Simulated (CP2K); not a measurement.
# Carbon tetrachloride: bond lengths and angles

Carbon tetrachloride (CCl₄), its geometry optimised with PBE in CP2K.

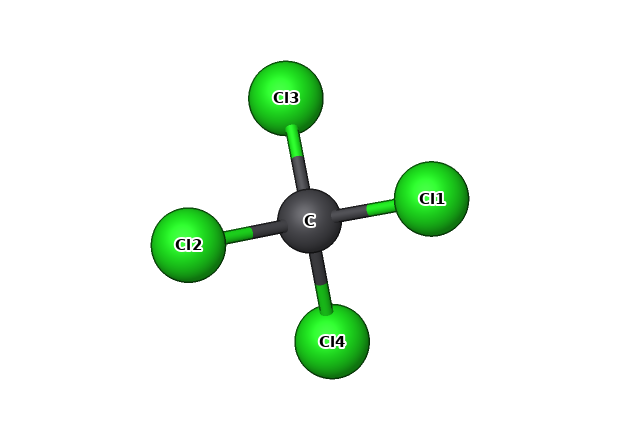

The atoms don't lie in one plane. All four bonds measure 1.783 Å. The four neighbours of C form a tetrahedron.

| bond | length (Å) |
| --- | --- |
| Cl1–C | 1.783 |
| C–Cl2 | 1.783 |
| C–Cl3 | 1.783 |
| C–Cl4 | 1.783 |

| angle | degrees |
| --- | --- |
| Cl1–C–Cl2 | 109.5 |
| Cl1–C–Cl3 | 109.5 |
| Cl1–C–Cl4 | 109.5 |
| Cl2–C–Cl3 | 109.5 |
| Cl2–C–Cl4 | 109.5 |
| Cl3–C–Cl4 | 109.5 |

Run time: 12 s on 2 threads of Arm Neoverse V2, shared host (CP2K, relaxation, PBE, CCl4, 5 atoms, basis TZV2P-MOLOPT).
